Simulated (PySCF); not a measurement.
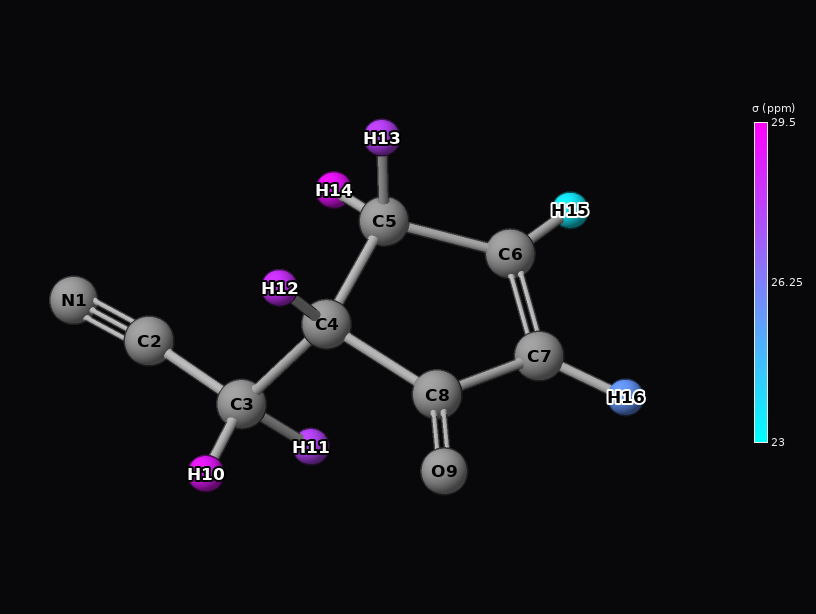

Atoms are coloured by their isotropic NMR shieldings (H only, the others grey). Geometry: a frame of a GFN2-xTB molecular-dynamics simulation, not a minimum. Method: GIAO PBE0/pcSseg-1 NMR shielding, non-relativistic, gas phase (PySCF 2.14.0).

> Which H atom is the most shielded (lowest chemical shift)?

H14 (29.03 ppm).

> Which H atom is the least shielded (highest chemical shift)?

H15 (23.49 ppm).

> How wide is the range of H shifts?

5.54 ppm.

List the isotropic NMR shieldings of the H atoms.

| atom | σ (ppm) |
| --- | --- |
| H10 | 28.89 |
| H11 | 27.73 |
| H12 | 28.22 |
| H13 | 27.83 |
| H14 | 29.03 |
| H15 | 23.49 |
| H16 | 25.60 |

The PBE0/pcSseg-1 NMR shielding run behind this (16 atoms in its input) took 98 s (wall time) on one thread (processor not recorded).
